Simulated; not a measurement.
# Density of states of liquid (K,Li)₂CO₃ at 1100 K

Liquid (K,Li)₂CO₃ at 1100 K. The cell, 108 atoms, is a snapshot of molecular dynamics with a classical force field. Calculated with the PBE functional (a plane-wave cutoff of 420 eV and the Γ point alone). The curves show what each element contributes.

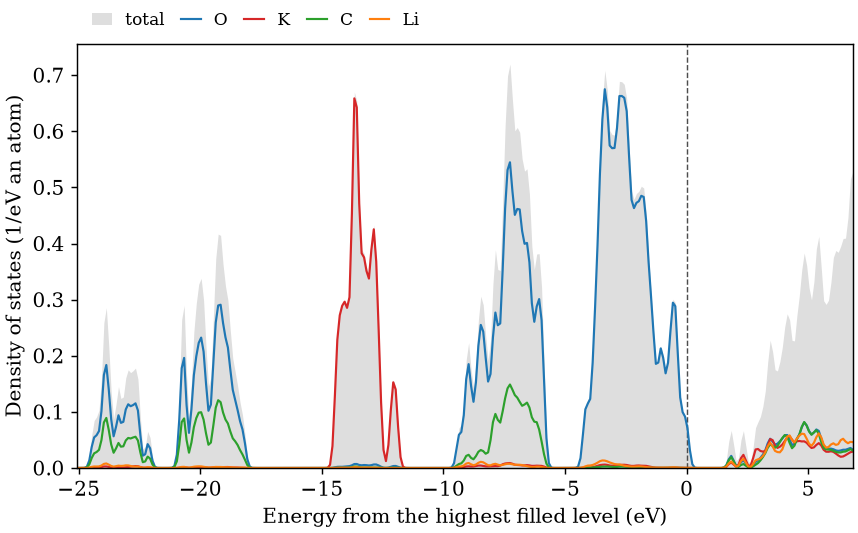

The gap between the highest filled and the lowest empty level is 1.8 eV. Only the Γ point was run; other k-points may narrow this a little. The uppermost 1.5 eV of filled states are almost all O p. Above the gap the curves fall short of the total, since atomic orbitals describe the empty states only in part. The group between −14.7 and −11.8 eV holds 6 electrons a potassium atom: the K p shell. PBE as a rule gives too small a gap. Another cell of the same composition would give somewhat different levels, above all at the edges of the gap, where single levels can stand apart from the rest.

Run time: 23 s on 4 threads of Arm Neoverse V2, shared host (SCF and DOS, PBE, K7Li11C9O27, 108 atoms, k-mesh 1×1×1, cutoff 420 eV).
